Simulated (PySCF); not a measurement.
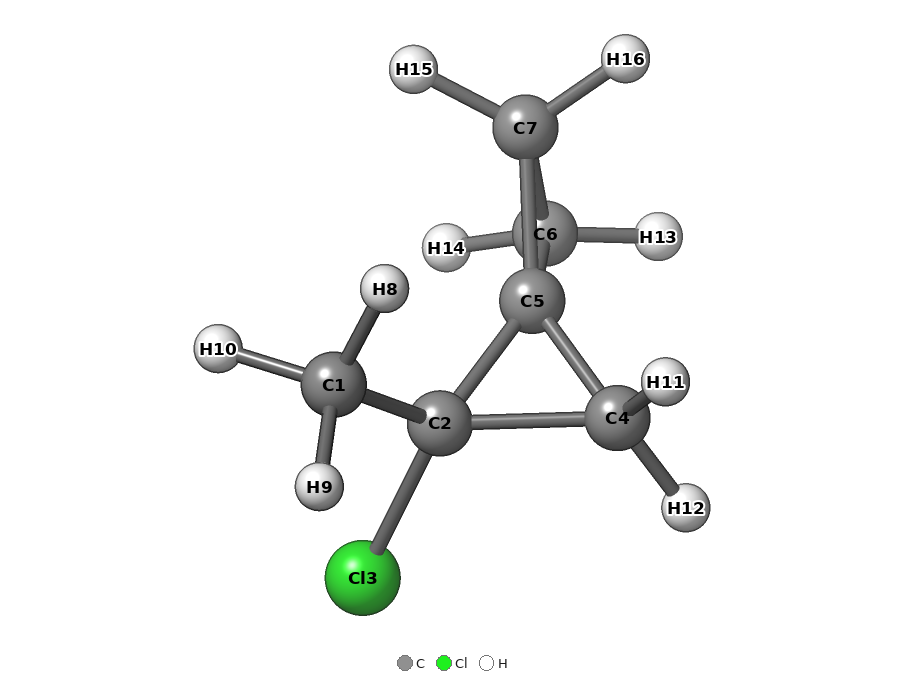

The geometry was computed by an optimisation with GFN2-xTB. No frequency run is at hand to confirm it as a minimum. Electric field gradients from the ground-state density, B3LYP/pcJ-1 (PySCF 2.14.0), non-relativistic apart from any core potentials.

Give the largest field-gradient component, the quadrupole coupling constant and the asymmetry for 35Cl at Cl3 (Q = −81.7 mb).

| atom | V_zz (a.u.) | e²qQ/h (MHz) | η |
| --- | --- | --- | --- |
| Cl3 | 3.813 | −73.2 | 0.01 |

Cost: the B3LYP/pcJ-1 indirect spin-spin coupling run behind this (16 atoms in its input) took 80 s of wall time on one thread of Arm Neoverse V2, with a peak memory of 1.1 GiB. The host was shared, so the time is rough.
